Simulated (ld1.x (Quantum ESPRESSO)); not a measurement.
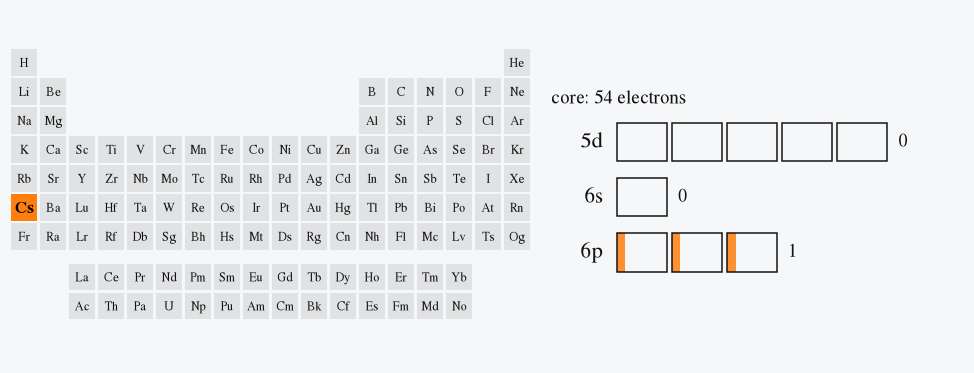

Fig. 1: Left, the place of caesium in the periodic table; right, the valence shells of the reference configuration: a box for each of the 2l + 1 orbitals, shaded by the share of the shell that is filled, with the electron count at the right.

# Cs: pseudopotential generation (part 1 of 2)

Caesium (Cs, Z = 55), core [Xe], reference valence 5d0 6s0 6p1, valence charge 1. Computed at this level: TM potential, PBEsol, fully relativistic, made with ld1.x (Quantum ESPRESSO) 7.5.

Input:
```
 &input
   title='Cs', zed=55., rel=2, dft='PBESOL', iswitch=3,
   config='[Xe] 4f-2 5d0 6s0 6p1', rel_dist='average',
   nld=7, rlderiv=4.55, eminld=-2.0, emaxld=5.0, deld=0.02
 /
 &inputp
   pseudotype=2, tm=.true., lloc=-2, rcloc=2.90,
   nlcc=.true., new_core_ps=.true., rcore=1.75,
   file_pseudopw='Cs.UPF', file_wfcaegen='ae.wfc', file_wfcncgen='nc.wfc', file_beta='beta', file_chi='chi'
 /
4
6S  1  0   0.00   0.00  4.10  4.10  0.0
6P  2  1   1.00   0.00  3.50  3.50  0.0
5D  3  2   0.00   0.00  4.20  4.20  0.0
4F  4  3  -2.00   0.10  4.00  4.00  0.0
 &test
   configts(1)='5d0 6s0 6p1'
 /
```

Input of the test run:
```
 &input
   title='Cs', zed=55., rel=2, dft='PBESOL', iswitch=2,
   config='[Xe] 4f-2 5d0 6s0 6p1', rel_dist='average'
 /
 &test
   file_pseudo='Cs.UPF', nconf=5,
   configts(1)='5d0 6s0 6p1',
   configts(2)='5d0 6s1 6p0',
   configts(3)='5d0 6s0.5 6p0',
   configts(4)='5d1 6s0 6p0',
   configts(5)='5d0.5 6s0.5 6p0'
 /
```

Hardware: 1 CPU thread, shared host.

Launched with:
```bash
ld1.x < Cs.in > Cs.out
```

Output:
```
     Program LD1 v.7.5
     --------------------------- All-electron run ----------------------------

     Cs
     dirac relativistic calculation

     atomic number is 55.00
     dft =PBESOL   lsd =0 sic =0 latt =0  beta=0.20 tr2=1.0E-14
     Exchange-correlation= PBESOL
                           (   1   4  10   8   0   0   0)
     mesh =1251 r(mesh) = 101.25750 a.u. xmin = -7.00 dx = 0.01250
     1 Ry =  13.60569312 eV, c = 137.03599908

     n l j   nl                  e(Ry)          e(Ha)          e(eV)
     Spin orbit split results
     1 0 0.5 1S 1( 2.00)     -2628.0202     -1314.0101    -35756.0362
     2 0 0.5 2S 1( 2.00)      -412.1799      -206.0899     -5607.9926
     2 1 0.5 2P 1( 2.00)      -387.8105      -193.9053     -5276.4307
     2 1 1.5 2P 1( 4.00)      -361.9377      -180.9689     -4924.4136
     3 0 0.5 3S 1( 2.00)       -85.7510       -42.8755     -1166.7015
     3 1 0.5 3P 1( 2.00)       -75.5709       -37.7855     -1028.1950
     3 1 1.5 3P 1( 4.00)       -70.6136       -35.3068      -960.7474
     4 0 0.5 4S 1( 2.00)       -16.2475        -8.1237      -221.0579
     4 1 0.5 4P 1( 2.00)       -12.5948        -6.2974      -171.3609
     4 1 1.5 4P 1( 4.00)       -11.5805        -5.7902      -157.5604
     3 2 1.5 3D 1( 4.00)       -52.7141       -26.3570      -717.2116
     3 2 2.5 3D 1( 6.00)       -51.6612       -25.8306      -702.8868
     5 0 0.5 5S 1( 2.00)        -2.0607        -1.0303       -28.0368
     5 1 0.5 5P 1( 2.00)        -1.1714        -0.5857       -15.9380
     5 1 1.5 5P 1( 4.00)        -1.0496        -0.5248       -14.2802
     4 2 1.5 4D 1( 4.00)        -5.6416        -2.8208       -76.7582
     4 2 2.5 4D 1( 6.00)        -5.4734        -2.7367       -74.4699
     5 2 1.5 5D 1( 0.00)        -0.0815        -0.0407        -1.1088
     5 2 2.5 5D 1( 0.00)        -0.0776        -0.0388        -1.0557
     6 0 0.5 6S 1( 0.00)        -0.1944        -0.0972        -2.6446
     6 1 0.5 6P 1( 0.33)        -0.0974        -0.0487        -1.3254
     6 1 1.5 6P 1( 0.67)        -0.0924        -0.0462        -1.2565
     Averaged results
     1 0     1S 1( 2.00)     -2628.0202     -1314.0101    -35756.0362
     2 0     2S 1( 2.00)      -412.1799      -206.0899     -5607.9926
     2 1     2P 1( 6.00)      -370.5620      -185.2810     -5041.7526
     3 0     3S 1( 2.00)       -85.7510       -42.8755     -1166.7015
     3 1     3P 1( 6.00)       -72.2661       -36.1330      -983.2300
     4 0     4S 1( 2.00)       -16.2475        -8.1237      -221.0579
     4 1     4P 1( 6.00)       -11.9186        -5.9593      -162.1605
     3 2     3D 1(10.00)       -52.0824       -26.0412      -708.6167
     5 0     5S 1( 2.00)        -2.0607        -1.0303       -28.0368
     5 1     5P 1( 6.00)        -1.0902        -0.5451       -14.8328
     4 2     4D 1(10.00)        -5.5407        -2.7704       -75.3852
     5 2     5D 1( 0.00)        -0.0792        -0.0396        -1.0769
     6 0     6S 1( 0.00)        -0.1944        -0.0972        -2.6446
     6 1     6P 1( 1.00)        -0.0940        -0.0470        -1.2795

     final scf error:  4.1E-15 reached in  26 iterations

     Etot =  -15574.199937 Ry,   -7787.099969 Ha, -211897.784979 eV

     Ekin =   16584.949564 Ry,    8292.474782 Ha,  225649.734223 eV
     Encl =  -37873.983875 Ry,  -18936.991938 Ha, -515301.801951 eV
     Eh   =    6093.793564 Ry,    3046.896782 Ha,   82910.285185 eV
     Exc  =    -378.959189 Ry,    -189.479595 Ha,   -5156.002436 eV

     normalization and overlap integrals

     s(1S/1S) =  1.000000  <r> =   0.0261  <r2> =    0.0009  r(max) =   0.0169
     s(2S/2S) =  1.000000  <r> =   0.1117  <r2> =    0.0148  r(max) =   0.0947
     s(2P/2P) =  1.000000  <r> =   0.0940  <r2> =    0.0109  r(max) =   0.0728
     s(2P/2P) =  1.000000  <r> =   0.0999  <r2> =    0.0122  r(max) =   0.0775
     s(3S/3S) =  1.000000  <r> =   0.2989  <r2> =    0.1022  r(max) =   0.2739
     s(3P/3P) =  1.000000  <r> =   0.2888  <r2> =    0.0970  r(max) =   0.2606
     s(3P/3P) =  1.000000  <r> =   0.3006  <r2> =    0.1048  r(max) =   0.2705
     s(4S/4S) =  1.000000  <r> =   0.6949  <r2> =    0.5453  r(max) =   0.6409
     s(4P/4P) =  1.000000  <r> =   0.7208  <r2> =    0.5916  r(max) =   0.6572
     s(4P/4P) =  1.000000  <r> =   0.7484  <r2> =    0.6377  r(max) =   0.6823
     s(3D/3D) =  1.000000  <r> =   0.2714  <r2> =    0.0872  r(max) =   0.2187
     s(3D/3D) =  1.000000  <r> =   0.2752  <r2> =    0.0894  r(max) =   0.2215
     s(5S/5S) =  1.000000  <r> =   1.7388  <r2> =    3.4085  r(max) =   1.5375
     s(5P/5P) =  1.000000  <r> =   2.0106  <r2> =    4.6059  r(max) =   1.7206
     s(5P/5P) =  1.000000  <r> =   2.1050  <r2> =    5.0521  r(max) =   1.8088
     s(4D/4D) =  1.000000  <r> =   0.8311  <r2> =    0.8048  r(max) =   0.7172
     s(4D/4D) =  1.000000  <r> =   0.8416  <r2> =    0.8251  r(max) =   0.7263
     s(5D/5D) =  1.000000  <r> =   5.1909  <r2> =   34.6289  r(max) =   2.9452
     s(5D/5D) =  1.000000  <r> =   5.3783  <r2> =   37.0484  r(max) =   3.0197
     s(6S/6S) =  1.000000  <r> =   5.6567  <r2> =   36.5896  r(max) =   4.6189
     s(6P/6P) =  1.000000  <r> =   7.6652  <r2> =   66.2958  r(max) =   6.7205
     s(6P/6P) =  1.000000  <r> =   7.9070  <r2> =   70.3375  r(max) =   6.9773

     ------------------------ End of All-electron run ------------------------

     --------------------- Generating NC pseudopotential ---------------------

      Generating local potential from pseudized AE potential:
      Matching radius rcloc =   2.9000
      Enforcing V''(0)=0 (lloc=-2)

      Local pseudo, rcloc= 2.909 Estimated cut-off energy=     3.68 Ry

      Computing core charge for nlcc:

       r > 1.76 : true rho core
      Core charge pseudized with two Bessel functions
      Integrated core pseudo-charge :  13.00

     Fully relativistic calculation: |psi|^2

     Wfc 6S LC norm =  0.99998587 SC norm =  0.00001333 missing  0.00000080

     Wfc 6P LC norm =  0.99999368 SC norm =  0.00000607 missing  0.00000025

     Wfc 6P LC norm =  0.99999410 SC norm =  0.00000471 missing  0.00000118

     Wfc 5D LC norm =  0.99997916 SC norm =  0.00002070 missing  0.00000014

     Wfc 5D LC norm =  0.99998069 SC norm =  0.00001758 missing  0.00000173

      Wfc   6S  rcut= 4.127  Using Troullier-Martins method

      Wfc   6P  rcut= 3.465  Using Troullier-Martins method

      Wfc   6P  rcut= 3.465  Using Troullier-Martins method

      Wfc   5D  rcut= 4.232  Using Troullier-Martins method

      Wfc   5D  rcut= 4.232  Using Troullier-Martins method

      Wfc   4F  rcut= 4.026  Using Troullier-Martins method

      Wfc   4F  rcut= 4.026  Using Troullier-Martins method

     ------------------- End of pseudopotential generation -------------------

     --------------------------- All-electron run ----------------------------

     Cs
     dirac relativistic calculation

     atomic number is 55.00
     dft =PBESOL   lsd =0 sic =0 latt =0  beta=0.20 tr2=1.0E-14
     Exchange-correlation= PBESOL
                           (   1   4  10   8   0   0   0)
     mesh =1251 r(mesh) = 101.25750 a.u. xmin = -7.00 dx = 0.01250
     1 Ry =  13.60569312 eV, c = 137.03599908

     n l j   nl                  e(Ry)          e(Ha)          e(eV)
     Spin orbit split results
     1 0 0.5 1S 1( 2.00)     -2628.0202     -1314.0101    -35756.0362
     2 0 0.5 2S 1( 2.00)      -412.1799      -206.0899     -5607.9926
     2 1 0.5 2P 1( 2.00)      -387.8105      -193.9053     -5276.4307
     2 1 1.5 2P 1( 4.00)      -361.9377      -180.9689     -4924.4136
     3 0 0.5 3S 1( 2.00)       -85.7510       -42.8755     -1166.7015
     3 1 0.5 3P 1( 2.00)       -75.5709       -37.7855     -1028.1950
     3 1 1.5 3P 1( 4.00)       -70.6136       -35.3068      -960.7474
     4 0 0.5 4S 1( 2.00)       -16.2475        -8.1237      -221.0579
     4 1 0.5 4P 1( 2.00)       -12.5948        -6.2974      -171.3609
     4 1 1.5 4P 1( 4.00)       -11.5805        -5.7902      -157.5604
     3 2 1.5 3D 1( 4.00)       -52.7141       -26.3570      -717.2116
     3 2 2.5 3D 1( 6.00)       -51.6612       -25.8306      -702.8868
     5 0 0.5 5S 1( 2.00)        -2.0607        -1.0303       -28.0368
     5 1 0.5 5P 1( 2.00)        -1.1714        -0.5857       -15.9380
     5 1 1.5 5P 1( 4.00)        -1.0496        -0.5248       -14.2802
     4 2 1.5 4D 1( 4.00)        -5.6416        -2.8208       -76.7582
     4 2 2.5 4D 1( 6.00)        -5.4734        -2.7367       -74.4699
     5 2 1.5 5D 1( 0.00)        -0.0815        -0.0407        -1.1088
     5 2 2.5 5D 1( 0.00)        -0.0776        -0.0388        -1.0557
     6 0 0.5 6S 1( 0.00)        -0.1944        -0.0972        -2.6446
     6 1 0.5 6P 1( 0.33)        -0.0974        -0.0487        -1.3254
     6 1 1.5 6P 1( 0.67)        -0.0924        -0.0462        -1.2565
     Averaged results
     1 0     1S 1( 2.00)     -2628.0202     -1314.0101    -35756.0362
     2 0     2S 1( 2.00)      -412.1799      -206.0899     -5607.9926
     2 1     2P 1( 6.00)      -370.5620      -185.2810     -5041.7526
     3 0     3S 1( 2.00)       -85.7510       -42.8755     -1166.7015
     3 1     3P 1( 6.00)       -72.2661       -36.1330      -983.2300
     4 0     4S 1( 2.00)       -16.2475        -8.1237      -221.0579
     4 1     4P 1( 6.00)       -11.9186        -5.9593      -162.1605
     3 2     3D 1(10.00)       -52.0824       -26.0412      -708.6167
     5 0     5S 1( 2.00)        -2.0607        -1.0303       -28.0368
     5 1     5P 1( 6.00)        -1.0902        -0.5451       -14.8328
     4 2     4D 1(10.00)        -5.5407        -2.7704       -75.3852
     5 2     5D 1( 0.00)        -0.0792        -0.0396        -1.0769
     6 0     6S 1( 0.00)        -0.1944        -0.0972        -2.6446
     6 1     6P 1( 1.00)        -0.0940        -0.0470        -1.2795

     final scf error:  4.1E-15 reached in  26 iterations

     Etot =  -15574.199937 Ry,   -7787.099969 Ha, -211897.784979 eV

     Ekin =   16584.949564 Ry,    8292.474782 Ha,  225649.734223 eV
     Encl =  -37873.983875 Ry,  -18936.991938 Ha, -515301.801951 eV
     Eh   =    6093.793564 Ry,    3046.896782 Ha,   82910.285185 eV
     Exc  =    -378.959189 Ry,    -189.479595 Ha,   -5156.002436 eV

     normalization and overlap integrals

     s(1S/1S) =  1.000000  <r> =   0.0261  <r2> =    0.0009  r(max) =   0.0169
     s(2S/2S) =  1.000000  <r> =   0.1117  <r2> =    0.0148  r(max) =   0.0947
     s(2P/2P) =  1.000000  <r> =   0.0940  <r2> =    0.0109  r(max) =   0.0728
     s(2P/2P) =  1.000000  <r> =   0.0999  <r2> =    0.0122  r(max) =   0.0775
     s(3S/3S) =  1.000000  <r> =   0.2989  <r2> =    0.1022  r(max) =   0.2739
     s(3P/3P) =  1.000000  <r> =   0.2888  <r2> =    0.0970  r(max) =   0.2606
     s(3P/3P) =  1.000000  <r> =   0.3006  <r2> =    0.1048  r(max) =   0.2705
     s(4S/4S) =  1.000000  <r> =   0.6949  <r2> =    0.5453  r(max) =   0.6409
     s(4P/4P) =  1.000000  <r> =   0.7208  <r2> =    0.5916  r(max) =   0.6572
     s(4P/4P) =  1.000000  <r> =   0.7484  <r2> =    0.6377  r(max) =   0.6823
     s(3D/3D) =  1.000000  <r> =   0.2714  <r2> =    0.0872  r(max) =   0.2187
     s(3D/3D) =  1.000000  <r> =   0.2752  <r2> =    0.0894  r(max) =   0.2215
     s(5S/5S) =  1.000000  <r> =   1.7388  <r2> =    3.4085  r(max) =   1.5375
     s(5P/5P) =  1.000000  <r> =   2.0106  <r2> =    4.6059  r(max) =   1.7206
     s(5P/5P) =  1.000000  <r> =   2.1050  <r2> =    5.0521  r(max) =   1.8088
     s(4D/4D) =  1.000000  <r> =   0.8311  <r2> =    0.8048  r(max) =   0.7172
     s(4D/4D) =  1.000000  <r> =   0.8416  <r2> =    0.8251  r(max) =   0.7263
     s(5D/5D) =  1.000000  <r> =   5.1909  <r2> =   34.6289  r(max) =   2.9452
     s(5D/5D) =  1.000000  <r> =   5.3783  <r2> =   37.0484  r(max) =   3.0197
     s(6S/6S) =  1.000000  <r> =   5.6567  <r2> =   36.5896  r(max) =   4.6189
     s(6P/6P) =  1.000000  <r> =   7.6652  <r2> =   66.2958  r(max) =   6.7205
     s(6P/6P) =  1.000000  <r> =   7.9070  <r2> =   70.3375  r(max) =   6.9773

     ------------------------ End of All-electron run ------------------------

     Computing logarithmic derivative in   4.53324
     Computing logarithmic derivative in   4.53324
     Computing the partial wave expansion
     R is outside the sphere for l=    0 j= 0.50
     R is outside the sphere for l=    1 j= 0.50
     R is outside the sphere for l=    1 j= 1.50
     R is outside the sphere for l=    2 j= 1.50
     R is outside the sphere for l=    2 j= 2.50
     R is outside the sphere for l=    3 j= 2.50
     R is outside the sphere for l=    3 j= 3.50

     ---------------------- Testing the pseudopotential ----------------------

     Cs
     dirac relativistic calculation

     atomic number is 55.00   valence charge is  1.00
     dft =PBESOL   lsd =0 sic =0 latt =0  beta=0.20 tr2=1.0E-14
     mesh =1251 r(mesh) = 101.25750 xmin = -7.00 dx = 0.01250

     n l  j  nl             e AE (Ry)       e PS (Ry)    De AE-PS (Ry)
     3 2 1.5 5D   1( 0.00)       -0.08149       -0.08149       -0.00000
     3 2 2.5 5D   1( 0.00)       -0.07759       -0.07759        0.00000
     1 0 0.5 6S   1( 0.00)       -0.19437       -0.19437        0.00000
     2 1 0.5 6P   1( 0.33)       -0.09742       -0.09742       -0.00000
     2 1 1.5 6P   1( 0.67)       -0.09235       -0.09235       -0.00000

     eps = 4.1E-15  iter =  3

     Etot =  -15574.199937 Ry,   -7787.099969 Ha, -211897.784979 eV
     Etotps =   -13.384245 Ry,      -6.692123 Ha,    -182.101936 eV

     Ekin =       0.195412 Ry,       0.097706 Ha,       2.658722 eV
     Encl =      -0.298338 Ry,      -0.149169 Ha,      -4.059102 eV
     Ehrt =       0.115388 Ry,       0.057694 Ha,       1.569937 eV
     Ecxc =     -13.357216 Ry,      -6.678608 Ha,    -181.734184 eV
     (Ecc =     -13.204403 Ry,      -6.602202 Ha,    -179.655056 eV)
     Epseu=      -0.039492 Ry,      -0.019746 Ha,      -0.537310 eV

     ---------------------- End of pseudopotential test ----------------------
```

Output of the test run (extracts):
```
     ---------------------- Testing the pseudopotential ----------------------

     Cs
     dirac relativistic calculation

     atomic number is 55.00   valence charge is  1.00
     dft =PBESOL   lsd =0 sic =0 latt =0  beta=0.20 tr2=1.0E-14
     mesh =1251 r(mesh) = 101.25750 xmin = -7.00 dx = 0.01250

     n l  j  nl             e AE (Ry)       e PS (Ry)    De AE-PS (Ry)
     3 2 1.5 5D   1( 0.00)       -0.08149       -0.08149       -0.00000
     3 2 2.5 5D   1( 0.00)       -0.07759       -0.07759        0.00000
     1 0 0.5 6S   1( 0.00)       -0.19437       -0.19437        0.00000
     2 1 0.5 6P   1( 0.33)       -0.09742       -0.09742       -0.00000
     2 1 1.5 6P   1( 0.67)       -0.09235       -0.09235       -0.00000

     eps = 7.7E-15  iter =  3

     Etot =  -15574.199937 Ry,   -7787.099969 Ha, -211897.784979 eV
     Etotps =   -13.384245 Ry,      -6.692123 Ha,    -182.101937 eV

     Ekin =       0.195412 Ry,       0.097706 Ha,       2.658721 eV
     Encl =      -0.298338 Ry,      -0.149169 Ha,      -4.059102 eV
     Ehrt =       0.115388 Ry,       0.057694 Ha,       1.569937 eV
     Ecxc =     -13.357216 Ry,      -6.678608 Ha,    -181.734184 eV
     (Ecc =     -13.204403 Ry,      -6.602202 Ha,    -179.655056 eV)
     Epseu=      -0.039492 Ry,      -0.019746 Ha,      -0.537310 eV

     ---------------------- End of pseudopotential test ----------------------

     ---------------------- Testing the pseudopotential ----------------------

     Cs
     dirac relativistic calculation

     atomic number is 55.00   valence charge is  1.00
     dft =PBESOL   lsd =0 sic =0 latt =0  beta=0.20 tr2=1.0E-14
     mesh =1251 r(mesh) = 101.25750 xmin = -7.00 dx = 0.01250

     n l  j  nl             e AE (Ry)       e PS (Ry)    De AE-PS (Ry)
     3 2 1.5 5D   1( 0.00)       -0.02934       -0.02934        0.00000
     3 2 2.5 5D   1( 0.00)       -0.02657       -0.02657        0.00000
     1 0 0.5 6S   1( 1.00)       -0.15313       -0.14851       -0.00462
     2 1 0.5 6P   1( 0.00)       -0.05703       -0.05703        0.00000
     2 1 1.5 6P   1( 0.00)       -0.05186       -0.05186        0.00000

     eps = 1.5E-15  iter = 57

     Etot =  -15574.299115 Ry,   -7787.149558 Ha, -211899.134365 eV
     Etotps =   -13.352912 Ry,      -6.676456 Ha,    -181.675620 eV
     dEtot_ae =      -0.099178 Ry
     dEtot_ps =       0.031334 Ry,   Delta E=      -0.130512 Ry

     Ekin =      -0.148509 Ry,      -0.074254 Ha,      -2.020564 eV
     Encl =       0.000000 Ry,       0.000000 Ha,       0.000000 eV
     Ehrt =       0.000000 Ry,       0.000000 Ha,       0.000000 eV
     Ecxc =     -13.204403 Ry,      -6.602202 Ha,    -179.655056 eV
     (Ecc =     -13.204403 Ry,      -6.602202 Ha,    -179.655056 eV)

     ---------------------- End of pseudopotential test ----------------------

     ---------------------- Testing the pseudopotential ----------------------

     Cs
     dirac relativistic calculation

     atomic number is 55.00   valence charge is  1.00
     dft =PBESOL   lsd =0 sic =0 latt =0  beta=0.20 tr2=1.0E-14
     mesh =1251 r(mesh) = 101.25750 xmin = -7.00 dx = 0.01250

     n l  j  nl             e AE (Ry)       e PS (Ry)    De AE-PS (Ry)
     3 2 1.5 5D   1( 0.00)       -0.16400       -0.16313       -0.00087
     3 2 2.5 5D   1( 0.00)       -0.15913       -0.15828       -0.00085
     1 0 0.5 6S   1( 0.50)       -0.27665       -0.27593       -0.00071
     2 1 0.5 6P   1( 0.00)       -0.15765       -0.15788        0.00024
     2 1 1.5 6P   1( 0.00)       -0.14982       -0.15028        0.00045

     eps = 6.7E-15  iter =  5

     Etot =  -15574.192030 Ry,   -7787.096015 Ha, -211897.677403 eV
     Etotps =   -13.376087 Ry,      -6.688044 Ha,    -181.990940 eV
     dEtot_ae =       0.007907 Ry
     dEtot_ps =       0.008158 Ry,   Delta E=      -0.000251 Ry

     Ekin =       0.051438 Ry,       0.025719 Ha,       0.699843 eV
     Encl =      -0.222217 Ry,      -0.111108 Ha,      -3.023410 eV
     Ehrt =       0.042966 Ry,       0.021483 Ha,       0.584585 eV
     Ecxc =     -13.315880 Ry,      -6.657940 Ha,    -181.171777 eV
     (Ecc =     -13.204403 Ry,      -6.602202 Ha,    -179.655056 eV)
     Epseu=       0.067605 Ry,       0.033803 Ha,       0.919818 eV

     ---------------------- End of pseudopotential test ----------------------
```

(Continued in part 2.) Outcome of the run: generated, with a ghost state.

Time and hardware: the run behind this needed 3.8 s (wall time) on one thread (processor not recorded).
